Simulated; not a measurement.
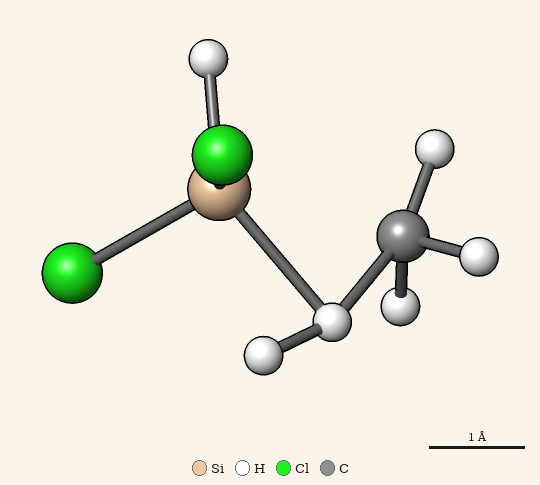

Starting structure of CH6Cl2Si. Style: ball-and-stick. Shown at a tilt.

The reaction that was planned forms Si1–C7, H2–H6 and breaks Si1–H2, H6–C7 (atoms numbered from 1 in input order).

Theory: RKS PBE0-D4/def2-SVP.

Input
```yaml
crystal:
  periodic: [false, false, false]
  atoms:
    - {symbol: Si, position_ang: [-0.376400, -0.918100, -0.284700]}
    - {symbol: H, position_ang: [1.345500, -0.736800, 0.448700]}
    - {symbol: Cl, position_ang: [0.598700, -1.576700, -1.922800]}
    - {symbol: Cl, position_ang: [-0.730300, -2.064400, 1.335900]}
    - {symbol: H, position_ang: [-1.739900, -0.780400, -0.819100]}
    - {symbol: H, position_ang: [0.948700, 0.158400, 0.399100]}
    - {symbol: C, position_ang: [-0.003100, 1.169800, 0.168600]}
    - {symbol: H, position_ang: [0.165300, 1.416200, 1.218100]}
    - {symbol: H, position_ang: [-0.941300, 1.679900, -0.069600]}
    - {symbol: H, position_ang: [0.732900, 1.652200, -0.474100]}
basis:
  gaussian: {orbitals: def2-SVP}
hamiltonian: {xc: pbe0, dispersion: d4}
relax: {f_tol: 0.08, max_steps: 120, escape_saddle: false, constraints: [{distance: [0, 6]}, {distance: [1, 5]}, {distance: [0, 1]}, {distance: [5, 6]}]}
```

**Where does the constrained relaxation end?**

The optimiser took 4 steps. The atom that moves furthest after the best rigid fit is H6 (0.11 Å). Largest moves by element: H 0.11 Å, Cl 0.08 Å, Si 0.05 Å, C 0.05 Å. Some distances before and after: Si1–H6 1.839 → 1.731 Å, Si1–Cl3 2.017 → 2.063 Å, Si1–H5 1.471 → 1.491 Å, C7–H10 1.090 → 1.102 Å. Among the angles between lasting bonds that change: Cl3–Si1–Cl4 123.5° → 120.0°, H8–C7–H9 103.7° → 107.2°. The run took roughly 22 core-seconds on a shared host.

The structure at the end:

```xyz
10

Si   -0.4015   -0.8771   -0.2890
H     1.3329   -0.7275    0.4220
Cl    0.6595   -1.5874   -1.9099
Cl   -0.6620   -2.0695    1.3746
H    -1.7858   -0.8263   -0.8397
H     0.8503    0.1240    0.3644
C    -0.0247    1.2093    0.1681
H     0.1837    1.3644    1.2399
H    -0.9412    1.7793   -0.0725
H     0.7889    1.6110   -0.4577
```

After the run, drawn alike:

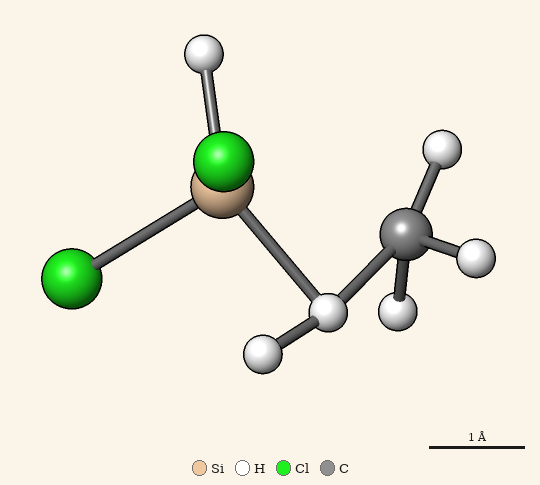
